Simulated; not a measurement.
**BNH$_{6}$S: molecular dynamics (part 1 of 3)**

- system: BNH$_{6}$S
- method: RKS PBE/6-31G*

It belongs to a series of runs on one base structure; here: dynamics from the highest image of the converged band. Figures and captions count atoms from 1; the log counts them from 0 in places.

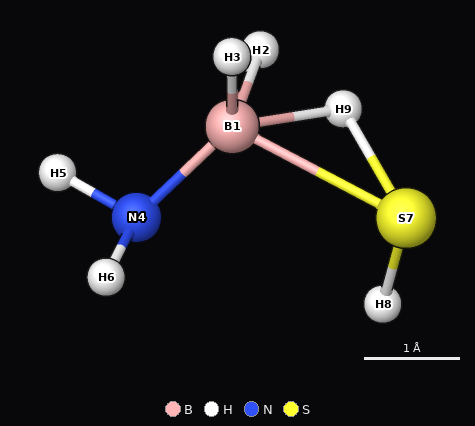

The starting structure (ball-and-stick view, seen on its broad side; atoms are numbered from 1 in the order of the input). Bond lengths as drawn: B–H 1.21 to 1.41 Å, B–N 1.48 Å, B–S 2.08 Å, H–N 1.03 Å and H–S 1.36 to 1.65 Å.

## Input
```yaml
crystal:
  periodic: [false, false, false]
  atoms:
    - { symbol: B, position_ang: [-0.205344, 0.305442, 0.019393] }
    - { symbol: H, position_ang: [-0.192307, -0.232051, 1.209651] }
    - { symbol: H, position_ang: [0.89501, 0.035962, -0.414257] }
    - { symbol: "N", position_ang: [-1.550597, 0.096131, -0.550521] }
    - { symbol: H, position_ang: [-1.811128, -0.895074, -0.573757] }
    - { symbol: H, position_ang: [-1.611858, 0.446043, -1.512036] }
    - { symbol: S, position_ang: [0.02208, 2.304085, 0.54868] }
    - { symbol: H, position_ang: [-1.304441, 2.499148, 0.791905] }
    - { symbol: H, position_ang: [-0.120015, 0.851313, 1.321743] }
basis:
  gaussian: { orbitals: "6-31G*" }
hamiltonian:
  xc: pbe
md:
  timestep: 0.5
  n_steps: 200
  ensemble: nve
  temperature: 100.0
  initial_velocities: maxwell_boltzmann
  seed: 9887
```

Command:
```bash
dft run input.yaml --threads 1 --pin off --max-ram 2048MiB --backend cpu --events-out ev --progress --plain --runs-dir out
```

## Log
```
Engine: dft, x86_64-unknown-linux-gnu
Functional definition: PBE
  parameter kappa = 0.804
  parameter beta = 0.06672455060314922
  exchange = pbe_x(kappa = kappa, mu = beta*pi^2/3)
  correlation = pbe_c(beta = beta)
811 factors; their error is unknown
mean field evaluation 1: about -13083.0708 eV, gradient 5.8e1 eV
mean field evaluation 2: about -13023.3587 eV, gradient 1.3e2 eV
mean field evaluation 4: about -13089.5768 eV, gradient 1.5e1 eV
mean field evaluation 8: about -13090.1421 eV, gradient 6.5e-2 eV
mean field evaluation 16: about -13090.0966 eV, gradient 7.2e-5 eV
mean field -13090.09661423 eV, -481.0521777868 hartree, gradient 7.2e-5 eV, S^2 0.000000; 0 other end points of the search recorded, 0 dependent functions left out
the calculation of the forces begins
reference -13090.09664142 eV, -481.0521787859 hartree; 17, 17 occupied and 44, 44 virtual orbitals, 811 factors
md step     0: t =     0.00 fs  T =   100.0 K  F+E_penalty+E_count = -13090.09661423 eV  E_kin = 0.090482 eV  conserved = -13090.00613223 eV  (26 SCF iters)
these checks for a lower state are left out or cut short: starts, cluster_reference, orbital_swaps, neighbouring_geometries, increment
811 factors; their error is unknown
mean field -13090.09238013 eV, -481.0520221864 hartree, gradient 1.2e-5 eV, S^2 0.000000; 0 other end points of the search recorded, 0 dependent functions left out
the calculation of the forces begins
reference -13090.09240732 eV, -481.0520231858 hartree; 17, 17 occupied and 44, 44 virtual orbitals, 811 factors
md step     1: t =     0.50 fs  T =    95.4 K  F+E_penalty+E_count = -13090.09238013 eV  E_kin = 0.086321 eV  conserved = -13090.00605865 eV  (30 SCF iters)
[... from here on the SCF iterations and repeated set-up lines of each step are left out, up to the last step ...]
md step     2: t =     1.00 fs  T =    83.4 K  F+E_penalty+E_count = -13090.08124905 eV  E_kin = 0.075448 eV  conserved = -13090.00580064 eV  (30 SCF iters)
md step     3: t =     1.50 fs  T =    68.4 K  F+E_penalty+E_count = -13090.06733053 eV  E_kin = 0.061871 eV  conserved = -13090.00545991 eV  (30 SCF iters)
md step     4: t =     2.00 fs  T =    56.1 K  F+E_penalty+E_count = -13090.05594718 eV  E_kin = 0.050749 eV  conserved = -13090.00519803 eV  (30 SCF iters)
md step     5: t =     2.50 fs  T =    50.8 K  F+E_penalty+E_count = -13090.05115180 eV  E_kin = 0.046003 eV  conserved = -13090.00514861 eV  (30 SCF iters)
md step     6: t =     3.00 fs  T =    53.5 K  F+E_penalty+E_count = -13090.05371870 eV  E_kin = 0.048391 eV  conserved = -13090.00532739 eV  (30 SCF iters)
md step     7: t =     3.50 fs  T =    61.1 K  F+E_penalty+E_count = -13090.06090069 eV  E_kin = 0.055276 eV  conserved = -13090.00562483 eV  (30 SCF iters)
md step     8: t =     4.00 fs  T =    68.7 K  F+E_penalty+E_count = -13090.06806491 eV  E_kin = 0.062179 eV  conserved = -13090.00588608 eV  (30 SCF iters)
md step     9: t =     4.50 fs  T =    71.9 K  F+E_penalty+E_count = -13090.07106221 eV  E_kin = 0.065062 eV  conserved = -13090.00600063 eV  (30 SCF iters)
md step    10: t =     5.00 fs  T =    68.6 K  F+E_penalty+E_count = -13090.06797305 eV  E_kin = 0.062032 eV  conserved = -13090.00594112 eV  (30 SCF iters)
md step    11: t =     5.50 fs  T =    59.5 K  F+E_penalty+E_count = -13090.05959640 eV  E_kin = 0.053846 eV  conserved = -13090.00575082 eV  (30 SCF iters)
md step    12: t =     6.00 fs  T =    47.9 K  F+E_penalty+E_count = -13090.04882918 eV  E_kin = 0.043320 eV  conserved = -13090.00550899 eV  (30 SCF iters)
md step    13: t =     6.50 fs  T =    37.7 K  F+E_penalty+E_count = -13090.03942205 eV  E_kin = 0.034118 eV  conserved = -13090.00530385 eV  (30 SCF iters)
md step    14: t =     7.00 fs  T =    32.5 K  F+E_penalty+E_count = -13090.03457717 eV  E_kin = 0.029370 eV  conserved = -13090.00520733 eV  (30 SCF iters)
md step    15: t =     7.50 fs  T =    33.8 K  F+E_penalty+E_count = -13090.03580271 eV  E_kin = 0.030549 eV  conserved = -13090.00525382 eV  (23 SCF iters)
md step    16: t =     8.00 fs  T =    40.8 K  F+E_penalty+E_count = -13090.04236783 eV  E_kin = 0.036939 eV  conserved = -13090.00542840 eV  (30 SCF iters)
md step    17: t =     8.50 fs  T =    50.7 K  F+E_penalty+E_count = -13090.05154256 eV  E_kin = 0.045872 eV  conserved = -13090.00567043 eV  (27 SCF iters)
md step    18: t =     9.00 fs  T =    59.3 K  F+E_penalty+E_count = -13090.05955865 eV  E_kin = 0.053666 eV  conserved = -13090.00589304 eV  (30 SCF iters)
md step    19: t =     9.50 fs  T =    63.0 K  F+E_penalty+E_count = -13090.06299415 eV  E_kin = 0.056987 eV  conserved = -13090.00600735 eV  (30 SCF iters)
md step    20: t =    10.00 fs  T =    59.9 K  F+E_penalty+E_count = -13090.06016731 eV  E_kin = 0.054214 eV  conserved = -13090.00595306 eV  (30 SCF iters)
md step    21: t =    10.50 fs  T =    51.2 K  F+E_penalty+E_count = -13090.05204784 eV  E_kin = 0.046316 eV  conserved = -13090.00573152 eV  (30 SCF iters)
md step    22: t =    11.00 fs  T =    40.6 K  F+E_penalty+E_count = -13090.04217524 eV  E_kin = 0.036747 eV  conserved = -13090.00542789 eV  (30 SCF iters)
md step    23: t =    11.50 fs  T =    33.3 K  F+E_penalty+E_count = -13090.03529446 eV  E_kin = 0.030105 eV  conserved = -13090.00518926 eV  (30 SCF iters)
md step    24: t =    12.00 fs  T =    33.1 K  F+E_penalty+E_count = -13090.03509074 eV  E_kin = 0.029943 eV  conserved = -13090.00514745 eV  (30 SCF iters)
md step    25: t =    12.50 fs  T =    40.8 K  F+E_penalty+E_count = -13090.04220564 eV  E_kin = 0.036876 eV  conserved = -13090.00532997 eV  (30 SCF iters)
md step    26: t =    13.00 fs  T =    53.3 K  F+E_penalty+E_count = -13090.05382660 eV  E_kin = 0.048187 eV  conserved = -13090.00563928 eV  (30 SCF iters)
md step    27: t =    13.50 fs  T =    65.5 K  F+E_penalty+E_count = -13090.06514643 eV  E_kin = 0.059225 eV  conserved = -13090.00592112 eV  (30 SCF iters)
md step    28: t =    14.00 fs  T =    72.6 K  F+E_penalty+E_count = -13090.07171224 eV  E_kin = 0.065656 eV  conserved = -13090.00605640 eV  (30 SCF iters)
md step    29: t =    14.50 fs  T =    72.2 K  F+E_penalty+E_count = -13090.07129409 eV  E_kin = 0.065285 eV  conserved = -13090.00600900 eV  (30 SCF iters)
md step    30: t =    15.00 fs  T =    64.9 K  F+E_penalty+E_count = -13090.06451247 eV  E_kin = 0.058695 eV  conserved = -13090.00581700 eV  (29 SCF iters)
md step    31: t =    15.50 fs  T =    53.8 K  F+E_penalty+E_count = -13090.05428543 eV  E_kin = 0.048723 eV  conserved = -13090.00556232 eV  (30 SCF iters)
md step    32: t =    16.00 fs  T =    43.3 K  F+E_penalty+E_count = -13090.04456077 eV  E_kin = 0.039224 eV  conserved = -13090.00533718 eV  (30 SCF iters)
md step    33: t =    16.50 fs  T =    37.2 K  F+E_penalty+E_count = -13090.03885537 eV  E_kin = 0.033638 eV  conserved = -13090.00521745 eV  (30 SCF iters)
md step    34: t =    17.00 fs  T =    37.4 K  F+E_penalty+E_count = -13090.03904846 eV  E_kin = 0.033808 eV  conserved = -13090.00524058 eV  (29 SCF iters)
md step    35: t =    17.50 fs  T =    43.5 K  F+E_penalty+E_count = -13090.04478200 eV  E_kin = 0.039387 eV  conserved = -13090.00539546 eV  (30 SCF iters)
md step    36: t =    18.00 fs  T =    53.1 K  F+E_penalty+E_count = -13090.05363642 eV  E_kin = 0.048010 eV  conserved = -13090.00562657 eV  (29 SCF iters)
md step    37: t =    18.50 fs  T =    62.1 K  F+E_penalty+E_count = -13090.06200884 eV  E_kin = 0.056156 eV  conserved = -13090.00585292 eV  (30 SCF iters)
md step    38: t =    19.00 fs  T =    66.8 K  F+E_penalty+E_count = -13090.06641201 eV  E_kin = 0.060424 eV  conserved = -13090.00598830 eV  (30 SCF iters)
md step    39: t =    19.50 fs  T =    65.1 K  F+E_penalty+E_count = -13090.06483525 eV  E_kin = 0.058868 eV  conserved = -13090.00596716 eV  (30 SCF iters)
md step    40: t =    20.00 fs  T =    57.4 K  F+E_penalty+E_count = -13090.05774790 eV  E_kin = 0.051973 eV  conserved = -13090.00577457 eV  (30 SCF iters)
md step    41: t =    20.50 fs  T =    47.3 K  F+E_penalty+E_count = -13090.04827145 eV  E_kin = 0.042798 eV  conserved = -13090.00547350 eV  (30 SCF iters)
md step    42: t =    21.00 fs  T =    39.7 K  F+E_penalty+E_count = -13090.04114070 eV  E_kin = 0.035941 eV  conserved = -13090.00519933 eV  (30 SCF iters)
md step    43: t =    21.50 fs  T =    39.2 K  F+E_penalty+E_count = -13090.04060082 eV  E_kin = 0.035504 eV  conserved = -13090.00509647 eV  (30 SCF iters)
md step    44: t =    22.00 fs  T =    47.5 K  F+E_penalty+E_count = -13090.04822346 eV  E_kin = 0.042998 eV  conserved = -13090.00522532 eV  (30 SCF iters)
md step    45: t =    22.50 fs  T =    62.4 K  F+E_penalty+E_count = -13090.06201079 eV  E_kin = 0.056494 eV  conserved = -13090.00551640 eV  (29 SCF iters)
md step    46: t =    23.00 fs  T =    79.2 K  F+E_penalty+E_count = -13090.07744023 eV  E_kin = 0.071622 eV  conserved = -13090.00581805 eV  (29 SCF iters)
md step    47: t =    23.50 fs  T =    92.6 K  F+E_penalty+E_count = -13090.08976351 eV  E_kin = 0.083772 eV  conserved = -13090.00599185 eV  (29 SCF iters)
md step    48: t =    24.00 fs  T =    99.7 K  F+E_penalty+E_count = -13090.09615596 eV  E_kin = 0.090178 eV  conserved = -13090.00597773 eV  (29 SCF iters)
md step    49: t =    24.50 fs  T =   100.5 K  F+E_penalty+E_count = -13090.09670045 eV  E_kin = 0.090899 eV  conserved = -13090.00580121 eV  (29 SCF iters)
md step    50: t =    25.00 fs  T =    97.8 K  F+E_penalty+E_count = -13090.09404397 eV  E_kin = 0.088500 eV  conserved = -13090.00554388 eV  (29 SCF iters)
md step    51: t =    25.50 fs  T =    96.0 K  F+E_penalty+E_count = -13090.09214660 eV  E_kin = 0.086841 eV  conserved = -13090.00530582 eV  (28 SCF iters)
md step    52: t =    26.00 fs  T =    99.0 K  F+E_penalty+E_count = -13090.09471152 eV  E_kin = 0.089540 eV  conserved = -13090.00517136 eV  (28 SCF iters)
md step    53: t =    26.50 fs  T =   109.0 K  F+E_penalty+E_count = -13090.10384784 eV  E_kin = 0.098664 eV  conserved = -13090.00518389 eV  (28 SCF iters)
md step    54: t =    27.00 fs  T =   126.0 K  F+E_penalty+E_count = -13090.11938059 eV  E_kin = 0.114046 eV  conserved = -13090.00533464 eV  (28 SCF iters)
md step    55: t =    27.50 fs  T =   147.4 K  F+E_penalty+E_count = -13090.13898358 eV  E_kin = 0.133414 eV  conserved = -13090.00556977 eV  (28 SCF iters)
md step    56: t =    28.00 fs  T =   169.3 K  F+E_penalty+E_count = -13090.15902453 eV  E_kin = 0.153213 eV  conserved = -13090.00581120 eV  (28 SCF iters)
md step    57: t =    28.50 fs  T =   187.7 K  F+E_penalty+E_count = -13090.17581562 eV  E_kin = 0.169839 eV  conserved = -13090.00597691 eV  (29 SCF iters)
md step    58: t =    29.00 fs  T =   200.0 K  F+E_penalty+E_count = -13090.18692791 eV  E_kin = 0.180928 eV  conserved = -13090.00600001 eV  (29 SCF iters)
md step    59: t =    29.50 fs  T =   206.0 K  F+E_penalty+E_count = -13090.19222700 eV  E_kin = 0.186372 eV  conserved = -13090.00585464 eV  (29 SCF iters)
md step    60: t =    30.00 fs  T =   208.5 K  F+E_penalty+E_count = -13090.19422073 eV  E_kin = 0.188637 eV  conserved = -13090.00558336 eV  (29 SCF iters)
md step    61: t =    30.50 fs  T =   212.2 K  F+E_penalty+E_count = -13090.19732964 eV  E_kin = 0.192029 eV  conserved = -13090.00530067 eV  (29 SCF iters)
md step    62: t =    31.00 fs  T =   222.1 K  F+E_penalty+E_count = -13090.20608109 eV  E_kin = 0.200936 eV  conserved = -13090.00514545 eV  (29 SCF iters)
md step    63: t =    31.50 fs  T =   240.7 K  F+E_penalty+E_count = -13090.22298215 eV  E_kin = 0.217784 eV  conserved = -13090.00519802 eV  (28 SCF iters)
md step    64: t =    32.00 fs  T =   267.3 K  F+E_penalty+E_count = -13090.24730715 eV  E_kin = 0.241881 eV  conserved = -13090.00542582 eV  (29 SCF iters)
md step    65: t =    32.50 fs  T =   298.3 K  F+E_penalty+E_count = -13090.27557384 eV  E_kin = 0.269864 eV  conserved = -13090.00571019 eV  (29 SCF iters)
md step    66: t =    33.00 fs  T =   328.7 K  F+E_penalty+E_count = -13090.30333751 eV  E_kin = 0.297415 eV  conserved = -13090.00592243 eV  (29 SCF iters)
md step    67: t =    33.50 fs  T =   355.0 K  F+E_penalty+E_count = -13090.32719471 eV  E_kin = 0.321211 eV  conserved = -13090.00598339 eV  (28 SCF iters)
md step    68: t =    34.00 fs  T =   376.0 K  F+E_penalty+E_count = -13090.34606210 eV  E_kin = 0.340180 eV  conserved = -13090.00588161 eV  (29 SCF iters)
md step    69: t =    34.50 fs  T =   393.2 K  F+E_penalty+E_count = -13090.36139688 eV  E_kin = 0.355731 eV  conserved = -13090.00566591 eV  (29 SCF iters)
md step    70: t =    35.00 fs  T =   410.1 K  F+E_penalty+E_count = -13090.37647132 eV  E_kin = 0.371052 eV  conserved = -13090.00541967 eV  (30 SCF iters)
md step    71: t =    35.50 fs  T =   430.9 K  F+E_penalty+E_count = -13090.39507334 eV  E_kin = 0.389842 eV  conserved = -13090.00523097 eV  (30 SCF iters)
md step    72: t =    36.00 fs  T =   458.6 K  F+E_penalty+E_count = -13090.42012955 eV  E_kin = 0.414969 eV  conserved = -13090.00516054 eV  (29 SCF iters)
md step    73: t =    36.50 fs  T =   494.6 K  F+E_penalty+E_count = -13090.45274723 eV  E_kin = 0.447523 eV  conserved = -13090.00522459 eV  (29 SCF iters)
md step    74: t =    37.00 fs  T =   537.7 K  F+E_penalty+E_count = -13090.49194464 eV  E_kin = 0.486545 eV  conserved = -13090.00539927 eV  (30 SCF iters)
md step    75: t =    37.50 fs  T =   585.1 K  F+E_penalty+E_count = -13090.53502615 eV  E_kin = 0.529391 eV  conserved = -13090.00563490 eV  (29 SCF iters)
md step    76: t =    38.00 fs  T =   632.8 K  F+E_penalty+E_count = -13090.57839715 eV  E_kin = 0.572532 eV  conserved = -13090.00586472 eV  (27 SCF iters)
md step    77: t =    38.50 fs  T =   677.1 K  F+E_penalty+E_count = -13090.61865751 eV  E_kin = 0.612648 eV  conserved = -13090.00600942 eV  (29 SCF iters)
md step    78: t =    39.00 fs  T =   716.0 K  F+E_penalty+E_count = -13090.65386649 eV  E_kin = 0.647875 eV  conserved = -13090.00599118 eV  (29 SCF iters)
md step    79: t =    39.50 fs  T =   750.4 K  F+E_penalty+E_count = -13090.68471962 eV  E_kin = 0.678948 eV  conserved = -13090.00577195 eV  (28 SCF iters)
md step    80: t =    40.00 fs  T =   784.3 K  F+E_penalty+E_count = -13090.71502227 eV  E_kin = 0.709614 eV  conserved = -13090.00540867 eV  (28 SCF iters)
md step    81: t =    40.50 fs  T =   824.0 K  F+E_penalty+E_count = -13090.75066314 eV  E_kin = 0.745585 eV  conserved = -13090.00507790 eV  (28 SCF iters)
md step    82: t =    41.00 fs  T =   875.1 K  F+E_penalty+E_count = -13090.79684527 eV  E_kin = 0.791844 eV  conserved = -13090.00500105 eV  (28 SCF iters)
md step    83: t =    41.50 fs  T =   938.8 K  F+E_penalty+E_count = -13090.85476623 eV  E_kin = 0.849484 eV  conserved = -13090.00528188 eV  (28 SCF iters)
md step    84: t =    42.00 fs  T =  1010.5 K  F+E_penalty+E_count = -13090.92013565 eV  E_kin = 0.914344 eV  conserved = -13090.00579182 eV  (29 SCF iters)
md step    85: t =    42.50 fs  T =  1081.9 K  F+E_penalty+E_count = -13090.98514339 eV  E_kin = 0.978900 eV  conserved = -13090.00624348 eV  (28 SCF iters)
md step    86: t =    43.00 fs  T =  1145.4 K  F+E_penalty+E_count = -13091.04278096 eV  E_kin = 1.036381 eV  conserved = -13090.00639999 eV  (29 SCF iters)
md step    87: t =    43.50 fs  T =  1198.3 K  F+E_penalty+E_count = -13091.09047442 eV  E_kin = 1.084254 eV  conserved = -13090.00622064 eV  (29 SCF iters)
md step    88: t =    44.00 fs  T =  1243.3 K  F+E_penalty+E_count = -13091.13082133 eV  E_kin = 1.124976 eV  conserved = -13090.00584566 eV  (29 SCF iters)
md step    89: t =    44.50 fs  T =  1286.5 K  F+E_penalty+E_count = -13091.16953848 eV  E_kin = 1.164050 eV  conserved = -13090.00548831 eV  (29 SCF iters)
md step    90: t =    45.00 fs  T =  1333.8 K  F+E_penalty+E_count = -13091.21221395 eV  E_kin = 1.206890 eV  conserved = -13090.00532441 eV  (29 SCF iters)
md step    91: t =    45.50 fs  T =  1388.3 K  F+E_penalty+E_count = -13091.26155161 eV  E_kin = 1.256120 eV  conserved = -13090.00543209 eV  (29 SCF iters)
md step    92: t =    46.00 fs  T =  1448.2 K  F+E_penalty+E_count = -13091.31611535 eV  E_kin = 1.310338 eV  conserved = -13090.00577736 eV  (28 SCF iters)
md step    93: t =    46.50 fs  T =  1508.2 K  F+E_penalty+E_count = -13091.37084359 eV  E_kin = 1.364612 eV  conserved = -13090.00623173 eV  (29 SCF iters)
md step    94: t =    47.00 fs  T =  1561.0 K  F+E_penalty+E_count = -13091.41906293 eV  E_kin = 1.412451 eV  conserved = -13090.00661187 eV  (29 SCF iters)
md step    95: t =    47.50 fs  T =  1601.0 K  F+E_penalty+E_count = -13091.45534839 eV  E_kin = 1.448605 eV  conserved = -13090.00674378 eV  (27 SCF iters)
md step    96: t =    48.00 fs  T =  1626.4 K  F+E_penalty+E_count = -13091.47816102 eV  E_kin = 1.471604 eV  conserved = -13090.00655702 eV  (29 SCF iters)
md step    97: t =    48.50 fs  T =  1640.8 K  F+E_penalty+E_count = -13091.49082063 eV  E_kin = 1.484665 eV  conserved = -13090.00615591 eV  (29 SCF iters)
md step    98: t =    49.00 fs  T =  1651.2 K  F+E_penalty+E_count = -13091.49981829 eV  E_kin = 1.494042 eV  conserved = -13090.00577649 eV  (29 SCF iters)
md step    99: t =    49.50 fs  T =  1664.0 K  F+E_penalty+E_count = -13091.51121286 eV  E_kin = 1.505592 eV  conserved = -13090.00562115 eV  (29 SCF iters)
md step   100: t =    50.00 fs  T =  1681.9 K  F+E_penalty+E_count = -13091.52754888 eV  E_kin = 1.521822 eV  conserved = -13090.00572714 eV  (29 SCF iters)
md step   101: t =    50.50 fs  T =  1703.4 K  F+E_penalty+E_count = -13091.54722737 eV  E_kin = 1.541241 eV  conserved = -13090.00598621 eV  (29 SCF iters)
md step   102: t =    51.00 fs  T =  1724.0 K  F+E_penalty+E_count = -13091.56611244 eV  E_kin = 1.559866 eV  conserved = -13090.00624605 eV  (29 SCF iters)
md step   103: t =    51.50 fs  T =  1739.0 K  F+E_penalty+E_count = -13091.57989711 eV  E_kin = 1.573511 eV  conserved = -13090.00638615 eV  (28 SCF iters)
md step   104: t =    52.00 fs  T =  1745.8 K  F+E_penalty+E_count = -13091.58600753 eV  E_kin = 1.579652 eV  conserved = -13090.00635512 eV  (30 SCF iters)
md step   105: t =    52.50 fs  T =  1744.3 K  F+E_penalty+E_count = -13091.58443274 eV  E_kin = 1.578253 eV  conserved = -13090.00617984 eV  (29 SCF iters)
md step   106: t =    53.00 fs  T =  1736.7 K  F+E_penalty+E_count = -13091.57734749 eV  E_kin = 1.571402 eV  conserved = -13090.00594557 eV  (29 SCF iters)
```

The PBE/6-31G* dynamics run behind this (9 atoms in its input) took 3.6 min on one thread of Intel Xeon Platinum 8488C (Sapphire Rapids), with a peak memory of 0.12 GiB. The host was shared, so the time is rough. The program was a development build.
